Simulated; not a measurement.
**Geometry relaxation, with input and output: GaSb (part 1 of 3)**

- system: GaSb (14 atoms in the cell)
- method: DFT PBE, scalar-relativistic, plane waves, PAW

The run did not end well. It belongs to a series of runs on one base structure; here: armchair ribbon, 7 formula units a period. Figures and captions count atoms from 1; the log counts them from 0 in places.

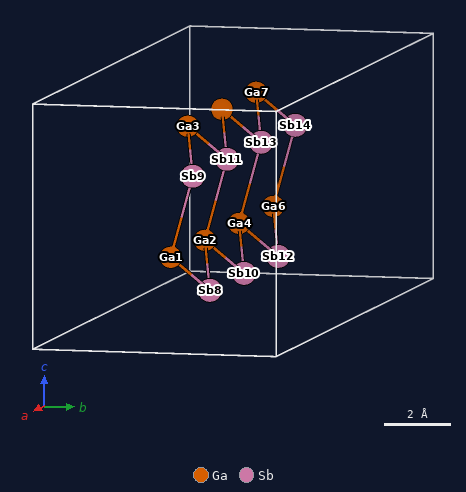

Fig. 1: The input geometry (ball-and-stick view of the cell of the calculation, with the vacuum cut short, seen slightly off an axis; atoms are numbered from 1 in the order of the input). An atom can appear more than once, as a periodic image.

**Input**
```yaml
crystal:
  lattice:
    - [22.1, 0.0, 0.0]
    - [0.0, 10.0, 0.0]
    - [0.0, 0.0, 7.5789833855]
  atoms:
    - { symbol: Ga, position: [0.7969951198, 0.4651641621, 0.3333333333] }
    - { symbol: Ga, position: [0.5989983733, 0.4651641621, 0.3333333333] }
    - { symbol: Ga, position: [0.6979967465, 0.4651641621, 0.8333333333] }
    - { symbol: Ga, position: [0.4010016267, 0.4651641621, 0.3333333333] }
    - { symbol: Ga, position: [0.5, 0.4651641621, 0.8333333333] }
    - { symbol: Ga, position: [0.2030048802, 0.4651641621, 0.3333333333] }
    - { symbol: Ga, position: [0.3020032535, 0.4651641621, 0.8333333333] }
    - { symbol: Sb, position: [0.6979967465, 0.5348358379, 0.1666666667] }
    - { symbol: Sb, position: [0.7969951198, 0.5348358379, 0.6666666667] }
    - { symbol: Sb, position: [0.5, 0.5348358379, 0.1666666667] }
    - { symbol: Sb, position: [0.5989983733, 0.5348358379, 0.6666666667] }
    - { symbol: Sb, position: [0.3020032535, 0.5348358379, 0.1666666667] }
    - { symbol: Sb, position: [0.4010016267, 0.5348358379, 0.6666666667] }
    - { symbol: Sb, position: [0.2030048802, 0.5348358379, 0.6666666667] }
basis:
  ecutwfc: 420
kpoints:
  mp_grid: { grid: [1, 1, 5] }
hamiltonian:
  xc: pbe
scf:
  occupations: { method: gaussian, width: 0.05 }
output:
  forces: true
  stress: true
  eigenvalues: true
  populations: true
  write_density: true
  write_potential: true
  elf: true
  volumetric_format: npy
relax:
  adjacent_minimum: "off"
  f_tol: 0.02
  max_steps: 45
  cell: { fix: [a, b, alpha, beta, gamma], stress_tol: 0.03 }
```

Run on 4 threads of Intel Xeon (Granite Rapids), 16 GiB of memory available, shared host.

Launch command:
```bash
dft run input.yaml --threads 4 --pin off --max-ram 11264MiB --backend cpu --events-out ev --progress --plain --runs-dir out
```

**The program's output**
```
Engine: dft, x86_64-unknown-linux-gnu
Pseudopotentials: kind: paw
Pseudopotential: Ga, paw, valence charge 13, recommended cutoff 420 eV (normal), Ga.paw
Pseudopotential: Sb, paw, valence charge 15, recommended cutoff 420 eV (normal), Sb.paw
Functional definition: PBE
  parameter kappa = 0.804
  parameter beta = 0.06672455060314922
  exchange = pbe_x(kappa = kappa, mu = beta*pi^2/3)
  correlation = pbe_c(beta = beta)
Crystal: 14 atoms, lattice volume = 1674.955 Å³
Basis set: ecut = 420 eV, 32769 PW (Γ), exchange–correlation on 300×144×108 points (8 copies of the dense FFT grid, shifted against one another)
Bands: 118, of which v1, the nominal top of the filled ones, is band 98 counted from 1 (97 counted from 0)
Symmetry: 2 space group operations
Space group: Pm (ITA 6), of the structure as read, at distance tolerance 1.2e-4 Å
k-points: 3 of 5 (time reversal used)
Non-local potential: Ga, projectors of the file, l = 0: 2, l = 1: 2, l = 2: 3, l = 3: 1
Non-local potential: Sb, projectors of the file, l = 0: 2, l = 1: 2, l = 2: 2, l = 3: 2
PAW form: soft (Blöchl's): semilocal exchange-correlation on the pseudo side does not see the compensation charge
PAW one-centre angular grid: Ga, 590 points (default); XC on 64 Gauss nodes
PAW one-centre angular grid: Sb, 590 points (default); XC on 64 Gauss nodes
Initial density: superposition of atomic densities (neutral atoms: chi_scale 0, normalization atom), corrected by the library's trained network
Initial wavefunctions: pseudopotential atomic-orbital guess
Functional: x = pbe(κ = 0.804, μ = 0.2195149727645171), c = pbe(β = 0.06672455060314922)
SCF iter   1: F=—  HF=-71865.996601 eV  |F-HF|=—  |Δ(HF+E_count)|=         —  Δρ=2.37e-3  dr2=3.24e-1  ethr=1.77e-3  ⟨swp⟩=6.3  Hψ=1329  notcnv=0  defer=15
preconditioner: auto → LDOS  [metal: Δε(μ)=0.012 eV  Ē_g=12.672 eV  σ=0.050 eV  W_gap=0.13  n_scr=206 (ndim 8)  ℏωp=10.2 eV  f_vac=0.658  D(μ)=8.97/eV (n_scr^D=22)  β→1.0]
SCF iter   2: F=—  HF=-71865.974448 eV  |F-HF|=—  |Δ(HF+E_count)|=   2.22e-2  Δρ=1.59e-3  dr2=1.36e-1  ethr=1.65e-4  ⟨swp⟩=4.0  Hψ=769  notcnv=0  defer=39
SCF iter   3: F=—  HF=-71865.956731 eV  |F-HF|=—  |Δ(HF+E_count)|=   1.77e-2  Δρ=8.41e-4  dr2=4.55e-2  ethr=6.93e-5  ⟨swp⟩=3.0  Hψ=633  notcnv=0  defer=39
SCF iter   4: F=—  HF=-71865.950119 eV  |F-HF|=—  |Δ(HF+E_count)|=   6.61e-3  Δρ=3.75e-4  dr2=7.55e-3  ethr=2.32e-5  ⟨swp⟩=2.0  Hψ=592  notcnv=0  defer=39
SCF iter   5: F=—  HF=-71865.949454 eV  |F-HF|=—  |Δ(HF+E_count)|=   6.65e-4  Δρ=1.46e-4  dr2=9.18e-4  ethr=3.85e-6  ⟨swp⟩=2.0  Hψ=490  notcnv=0  defer=39
SCF iter   6: F=—  HF=-71865.949392 eV  |F-HF|=—  |Δ(HF+E_count)|=   6.13e-5  Δρ=5.78e-5  dr2=9.38e-5  ethr=4.68e-7  ⟨swp⟩=2.0  Hψ=598  notcnv=0  defer=39
SCF iter   7: F=—  HF=-71865.949553 eV  |F-HF|=—  |Δ(HF+E_count)|=   1.61e-4  Δρ=2.11e-5  dr2=1.38e-5  ethr=4.78e-8  ⟨swp⟩=2.0  Hψ=637  notcnv=0  defer=39
SCF iter   8: F=—  HF=-71865.949558 eV  |F-HF|=—  |Δ(HF+E_count)|=   4.37e-6  Δρ=7.78e-6  dr2=2.23e-6  ethr=7.03e-9  ⟨swp⟩=2.0  Hψ=598  notcnv=0  defer=39
SCF iter   9: F=—  HF=-71865.949559 eV  |F-HF|=—  |Δ(HF+E_count)|=   7.41e-7  Δρ=3.27e-6  dr2=4.38e-7  ethr=1.14e-9  ⟨swp⟩=2.0  Hψ=574  notcnv=0  defer=39
SCF iter  10: F=—  HF=-71865.949559 eV  |F-HF|=—  |Δ(HF+E_count)|=   6.48e-8  Δρ=1.66e-6  dr2=1.14e-7  ethr=5.10e-11  ⟨swp⟩=23.0  Hψ=3061  notcnv=0
SCF iter  11: F=-71865.949559 eV  HF=-71865.949559 eV  |F-HF|=3.64e-9  |Δ(HF+E_count)|=   9.24e-9  Δρ=7.26e-7  dr2=1.84e-8  ethr=5.10e-11  ⟨swp⟩=10.7  Hψ=2323  notcnv=0
SCF 1 converged in 11 iterations: F = -71865.949559 eV  dr2 = 1.84e-8
  greatest PAW one-centre occupation: 0.996 electrons in one spin orbital (limit 2), on the Sb atom at site 8 (counted from 0), in its partial waves of l = 2
relax step   1: F+E_penalty+E_count = -71865.94955864 eV  Δ(F+E_penalty+E_count) = +0.000e0 eV  max|allowed force component| = 6.800e-1 eV/Å  Δτ_max = 0.0000 Å  P = -0.010 GPa  Ω = 1674.955 Å³  fix = [a, b, alpha, beta, gamma]  reactions: a +0.066, b +0.059 GPa; alpha +0.058 GPa/rad  (11 SCF iters, dr2 threshold 1.00e-7 eV, accepted)
Crystal: 14 atoms, lattice volume = 1672.011 Å³
Basis set: ecut = 420 eV, 32713 PW (Γ), exchange–correlation on 300×144×108 points (8 copies of the dense FFT grid, shifted against one another)
Initial density: handed on by an earlier stage of this run
Initial wavefunctions: those handed on with the density
iter 1 solved again at ethr=1.27e-4 eV; its pass at ethr=3.10e-3 eV (dr2=2.49e-1 eV) is discarded
SCF iter   1: F=—  HF=-71866.526827 eV  |F-HF|=—  |Δ(HF+E_count)|=         —  Δρ=3.08e-3  dr2=2.52e-1  ethr=1.27e-4  ⟨swp⟩=5.3  Hψ=1469  notcnv=0
preconditioner: auto → Resta (q_TF=auto, 1.909 Å⁻¹)  ε∞=1.6  [insulator: Δε(μ)=0.228 eV  Ē_g=12.702 eV  σ=0.050 eV  W_gap=1.00  n_scr=206 (ndim 8)  ℏωp=10.2 eV  f_vac=0.659  D(μ)=0.05/eV (n_scr^D=0)  ε∞_Penn≈1.6  vacuum switching on, ρ_ref=1.2e-2 e/Å³]
SCF iter   2: F=—  HF=-71866.504018 eV  |F-HF|=—  |Δ(HF+E_count)|=   2.28e-2  Δρ=1.63e-3  dr2=1.48e-1  ethr=1.27e-4  ⟨swp⟩=3.7  Hψ=548  notcnv=0
preconditioner: auto → LDOS  [insulator: Δε(μ)=0.092 eV  Ē_g=12.726 eV  σ=0.050 eV  W_gap=0.81  n_scr=206 (ndim 8)  ℏωp=10.2 eV  f_vac=0.659  D(μ)=3.87/eV (n_scr^D=6)  ε∞_Penn≈1.6  β→1.0]
SCF iter   3: F=—  HF=-71866.482999 eV  |F-HF|=—  |Δ(HF+E_count)|=   2.10e-2  Δρ=6.34e-4  dr2=1.07e-2  ethr=7.55e-5  ⟨swp⟩=3.0  Hψ=514  notcnv=0
SCF iter   4: F=—  HF=-71866.482759 eV  |F-HF|=—  |Δ(HF+E_count)|=   2.40e-4  Δρ=2.00e-4  dr2=1.09e-3  ethr=5.48e-6  ⟨swp⟩=2.0  Hψ=627  notcnv=0  defer=1
SCF iter   5: F=—  HF=-71866.482756 eV  |F-HF|=—  |Δ(HF+E_count)|=   2.81e-6  Δρ=6.24e-5  dr2=1.31e-4  ethr=5.57e-7  ⟨swp⟩=2.0  Hψ=532  notcnv=0  defer=1
SCF iter   6: F=—  HF=-71866.482786 eV  |F-HF|=—  |Δ(HF+E_count)|=   2.91e-5  Δρ=2.72e-5  dr2=2.35e-5  ethr=6.70e-8  ⟨swp⟩=2.0  Hψ=550  notcnv=0  defer=1
SCF iter   7: F=—  HF=-71866.482795 eV  |F-HF|=—  |Δ(HF+E_count)|=   8.99e-6  Δρ=1.09e-5  dr2=2.92e-6  ethr=1.20e-8  ⟨swp⟩=2.0  Hψ=583  notcnv=0  defer=1
SCF iter   8: F=-71866.482797 eV  HF=-71866.482797 eV  |F-HF|=9.31e-8  |Δ(HF+E_count)|=   2.24e-6  Δρ=4.12e-6  dr2=4.03e-7  ethr=7.14e-10  ⟨swp⟩=18.3  Hψ=3542  notcnv=0
SCF 2 converged in 8 iterations: F = -71866.482797 eV  dr2 = 4.03e-7
  Residual-converged pass: ⟨swp⟩=1.3  Hψ=367  notcnv=0  max |occ|·‖R‖ = 6.9e-9 eV (tolerance 1.0e-8 eV)  dr2=4.03e-7  dr2_onsite=7.83e-8  max |Δocc| = 2.8e-14
  greatest PAW one-centre occupation: 0.996 electrons in one spin orbital (limit 2), on the Sb atom at site 13 (counted from 0), in its partial waves of l = 2
relax step   2: F+E_penalty+E_count = -71866.48279684 eV  Δ(F+E_penalty+E_count) = -5.332e-1 eV  max|allowed force component| = 7.371e-1 eV/Å  Δτ_max = 0.1949 Å  P = -0.094 GPa  Ω = 1672.011 Å³  energy of the carried Pulay correction = +1.428e-4 eV  fix = [a, b, alpha, beta, gamma]  reactions: a -0.121, b -0.006 GPa; alpha +0.013 GPa/rad  (8 SCF iters, dr2 threshold 1.40e-6 eV, accepted)
[... from here on the SCF iterations and repeated set-up lines of each step are left out, up to the last step ...]
SCF 3 converged in 8 iterations: F = -71866.926192 eV  dr2 = 5.85e-7
relax step   3: F+E_penalty+E_count = -71866.92619181 eV  Δ(F+E_penalty+E_count) = -4.434e-1 eV  max|allowed force component| = 7.368e-1 eV/Å  Δτ_max = 0.1952 Å  P = -0.183 GPa  Ω = 1671.284 Å³  energy of the carried Pulay correction = +1.781e-4 eV  fix = [a, b, alpha, beta, gamma]  reactions: a -0.281, b -0.056 GPa; alpha -0.038 GPa/rad  (8 SCF iters, dr2 threshold 1.40e-6 eV, accepted)
SCF 4 converged in 8 iterations: F = -71867.296042 eV  dr2 = 5.87e-7
relax step   4: F+E_penalty+E_count = -71867.29604187 eV  Δ(F+E_penalty+E_count) = -3.699e-1 eV  max|allowed force component| = 4.776e-1 eV/Å  Δτ_max = 0.2000 Å  P = -0.204 GPa  Ω = 1667.735 Å³  energy of the carried Pulay correction = +3.507e-4 eV  fix = [a, b, alpha, beta, gamma]  reactions: a -0.281, b -0.036 GPa; alpha -0.010 GPa/rad  (8 SCF iters, dr2 threshold 1.40e-6 eV, accepted)
SCF 5 converged in 8 iterations: F = -71867.572395 eV  dr2 = 4.18e-7
relax step   5: F+E_penalty+E_count = -71867.57239546 eV  Δ(F+E_penalty+E_count) = -2.764e-1 eV  max|allowed force component| = 4.398e-1 eV/Å  Δτ_max = 0.1949 Å  P = -0.195 GPa  Ω = 1662.805 Å³  energy of the carried Pulay correction = +5.910e-4 eV  fix = [a, b, alpha, beta, gamma]  reactions: a -0.253, b -0.007 GPa; alpha +0.011 GPa/rad  (8 SCF iters, dr2 threshold 1.40e-6 eV, accepted)
SCF 6 converged in 8 iterations: F = -71867.754828 eV  dr2 = 2.66e-7
relax step   6: F+E_penalty+E_count = -71867.75482830 eV  Δ(F+E_penalty+E_count) = -1.824e-1 eV  max|allowed force component| = 2.371e-1 eV/Å  Δτ_max = 0.1929 Å  P = -0.047 GPa  Ω = 1654.245 Å³  energy of the carried Pulay correction = +1.010e-3 eV  fix = [a, b, alpha, beta, gamma]  reactions: a -0.037, b +0.023 GPa; alpha +0.021 GPa/rad  (8 SCF iters, dr2 threshold 1.40e-6 eV, accepted)
SCF 7 converged in 8 iterations: F = -71867.838748 eV  dr2 = 3.07e-7
relax step   7: F+E_penalty+E_count = -71867.83874767 eV  Δ(F+E_penalty+E_count) = -8.392e-2 eV  max|allowed force component| = 1.798e-1 eV/Å  Δτ_max = 0.2000 Å  P = -0.007 GPa  Ω = 1646.151 Å³  energy of the carried Pulay correction = +1.408e-3 eV  fix = [a, b, alpha, beta, gamma]  reactions: a +0.004, b +0.020 GPa; alpha +0.012 GPa/rad  (8 SCF iters, dr2 threshold 1.40e-6 eV, accepted)
SCF 8 converged in 8 iterations: F = -71867.908299 eV  dr2 = 2.31e-7
relax step   8: F+E_penalty+E_count = -71867.90829897 eV  Δ(F+E_penalty+E_count) = -6.955e-2 eV  max|allowed force component| = 1.092e-1 eV/Å  Δτ_max = 0.1948 Å  P = -0.011 GPa  Ω = 1643.500 Å³  energy of the carried Pulay correction = +1.539e-3 eV  fix = [a, b, alpha, beta, gamma]  reactions: a -0.059, b +0.036 GPa; alpha -0.014 GPa/rad  (8 SCF iters, dr2 threshold 1.40e-6 eV, accepted)
SCF 9 converged in 8 iterations: F = -71867.962696 eV  dr2 = 2.02e-7
relax step   9: F+E_penalty+E_count = -71867.96269638 eV  Δ(F+E_penalty+E_count) = -5.440e-2 eV  max|allowed force component| = 1.731e-1 eV/Å  Δτ_max = 0.1941 Å  P = -0.045 GPa  Ω = 1639.555 Å³  energy of the carried Pulay correction = +1.734e-3 eV  fix = [a, b, alpha, beta, gamma]  reactions: a -0.097, b +0.031 GPa; alpha +0.005 GPa/rad  (8 SCF iters, dr2 threshold 7.45e-7 eV, accepted)
SCF 10 converged in 8 iterations: F = -71868.018733 eV  dr2 = 3.00e-7
relax step  10: F+E_penalty+E_count = -71868.01873350 eV  Δ(F+E_penalty+E_count) = -5.604e-2 eV  max|allowed force component| = 1.389e-1 eV/Å  Δτ_max = 0.1965 Å  P = -0.005 GPa  Ω = 1636.338 Å³  energy of the carried Pulay correction = +1.893e-3 eV  fix = [a, b, alpha, beta, gamma]  reactions: a -0.055, b +0.027 GPa; alpha +0.005 GPa/rad  (8 SCF iters, dr2 threshold 1.40e-6 eV, accepted)
SCF 11 converged in 8 iterations: F = -71868.066541 eV  dr2 = 3.65e-7
relax step  11: F+E_penalty+E_count = -71868.06654065 eV  Δ(F+E_penalty+E_count) = -4.781e-2 eV  max|allowed force component| = 2.820e-1 eV/Å  Δτ_max = 0.1965 Å  P = -0.064 GPa  Ω = 1631.585 Å³  energy of the carried Pulay correction = +2.130e-3 eV  fix = [a, b, alpha, beta, gamma]  reactions: a -0.160, b +0.024 GPa; alpha -0.024 GPa/rad  (8 SCF iters, dr2 threshold 1.21e-6 eV, accepted)
SCF 12 converged in 8 iterations: F = -71868.132000 eV  dr2 = 4.39e-7
relax step  12: F+E_penalty+E_count = -71868.13200025 eV  Δ(F+E_penalty+E_count) = -6.546e-2 eV  max|allowed force component| = 9.231e-2 eV/Å  Δτ_max = 0.1953 Å  P = -0.040 GPa  Ω = 1629.565 Å³  energy of the carried Pulay correction = +2.230e-3 eV  fix = [a, b, alpha, beta, gamma]  reactions: a -0.108, b +0.036 GPa; alpha -0.008 GPa/rad  (8 SCF iters, dr2 threshold 1.40e-6 eV, accepted)
SCF 13 converged in 8 iterations: F = -71868.186976 eV  dr2 = 3.34e-7
relax step  13: F+E_penalty+E_count = -71868.18697637 eV  Δ(F+E_penalty+E_count) = -5.498e-2 eV  max|allowed force component| = 7.273e-2 eV/Å  Δτ_max = 0.1942 Å  P = -0.048 GPa  Ω = 1625.821 Å³  energy of the carried Pulay correction = +2.417e-3 eV  fix = [a, b, alpha, beta, gamma]  reactions: a -0.121, b +0.009 GPa; alpha -0.015 GPa/rad  (8 SCF iters, dr2 threshold 5.33e-7 eV, accepted)
SCF 14 converged in 9 iterations: F = -71868.236517 eV  dr2 = 3.69e-8
relax step  14: F+E_penalty+E_count = -71868.23651679 eV  Δ(F+E_penalty+E_count) = -4.954e-2 eV  max|allowed force component| = 1.147e-1 eV/Å  Δτ_max = 0.1987 Å  P = -0.060 GPa  Ω = 1624.835 Å³  energy of the carried Pulay correction = +2.466e-3 eV  fix = [a, b, alpha, beta, gamma]  reactions: a -0.155, b +0.034 GPa; alpha -0.015 GPa/rad  (9 SCF iters, dr2 threshold 3.31e-7 eV, accepted)
SCF 15 converged in 8 iterations: F = -71868.288658 eV  dr2 = 2.43e-7
relax step  15: F+E_penalty+E_count = -71868.28865766 eV  Δ(F+E_penalty+E_count) = -5.214e-2 eV  max|allowed force component| = 6.538e-2 eV/Å  Δτ_max = 0.1982 Å  P = -0.059 GPa  Ω = 1622.080 Å³  energy of the carried Pulay correction = +2.604e-3 eV  fix = [a, b, alpha, beta, gamma]  reactions: a -0.145, b +0.013 GPa; alpha -0.004 GPa/rad  (8 SCF iters, dr2 threshold 8.22e-7 eV, accepted)
SCF 16 converged in 8 iterations: F = -71868.328460 eV  dr2 = 2.51e-7
relax step  16: F+E_penalty+E_count = -71868.32845952 eV  Δ(F+E_penalty+E_count) = -3.980e-2 eV  max|allowed force component| = 1.575e-1 eV/Å  Δτ_max = 0.1954 Å  P = -0.090 GPa  Ω = 1619.715 Å³  energy of the carried Pulay correction = +2.722e-3 eV  fix = [a, b, alpha, beta, gamma]  reactions: a -0.184, b -0.009 GPa; alpha -0.011 GPa/rad  (8 SCF iters, dr2 threshold 2.67e-7 eV, accepted)
SCF 17 converged in 8 iterations: F = -71868.354185 eV  dr2 = 2.45e-7
relax step  17: F+E_penalty+E_count = -71868.35418505 eV  Δ(F+E_penalty+E_count) = -2.573e-2 eV  max|allowed force component| = 2.360e-1 eV/Å  Δτ_max = 0.1958 Å  P = +0.092 GPa  Ω = 1614.122 Å³  energy of the carried Pulay correction = +3.003e-3 eV  fix = [a, b, alpha, beta, gamma]  reactions: a +0.061, b +0.120 GPa; alpha +0.028 GPa/rad  (8 SCF iters, dr2 threshold 1.40e-6 eV, accepted)
SCF 18 converged in 8 iterations: F = -71868.406625 eV  dr2 = 3.02e-7
relax step  18: F+E_penalty+E_count = -71868.40662523 eV  Δ(F+E_penalty+E_count) = -5.244e-2 eV  max|allowed force component| = 1.201e-1 eV/Å  Δτ_max = 0.1949 Å  P = -0.047 GPa  Ω = 1611.170 Å³  energy of the carried Pulay correction = +3.151e-3 eV  fix = [a, b, alpha, beta, gamma]  reactions: a -0.106, b -0.012 GPa; alpha -0.002 GPa/rad  (8 SCF iters, dr2 threshold 1.40e-6 eV, accepted)
SCF 19 converged in 8 iterations: F = -71868.440906 eV  dr2 = 3.02e-7
relax step  19: F+E_penalty+E_count = -71868.44090604 eV  Δ(F+E_penalty+E_count) = -3.428e-2 eV  max|allowed force component| = 1.337e-1 eV/Å  Δτ_max = 0.1969 Å  P = -0.071 GPa  Ω = 1608.746 Å³  energy of the carried Pulay correction = +3.274e-3 eV  fix = [a, b, alpha, beta, gamma]  reactions: a -0.128, b -0.038 GPa; alpha -0.004 GPa/rad  (8 SCF iters, dr2 threshold 9.01e-7 eV, accepted)
SCF 20 converged in 8 iterations: F = -71868.473966 eV  dr2 = 4.53e-7
relax step  20: F+E_penalty+E_count = -71868.47396581 eV  Δ(F+E_penalty+E_count) = -3.306e-2 eV  max|allowed force component| = 6.988e-2 eV/Å  Δτ_max = 0.1949 Å  P = -0.028 GPa  Ω = 1605.176 Å³  energy of the carried Pulay correction = +3.454e-3 eV  fix = [a, b, alpha, beta, gamma]  reactions: a -0.073, b -0.018 GPa; alpha -0.008 GPa/rad  (8 SCF iters, dr2 threshold 1.12e-6 eV, accepted)
```

The PBE cell relaxation behind this (14 atoms in its input) was stopped at its time limit after 4.6 min of wall time on 4 threads of Intel Xeon 6975P-C (Granite Rapids). The machine was shared with other jobs. The program was a development build.
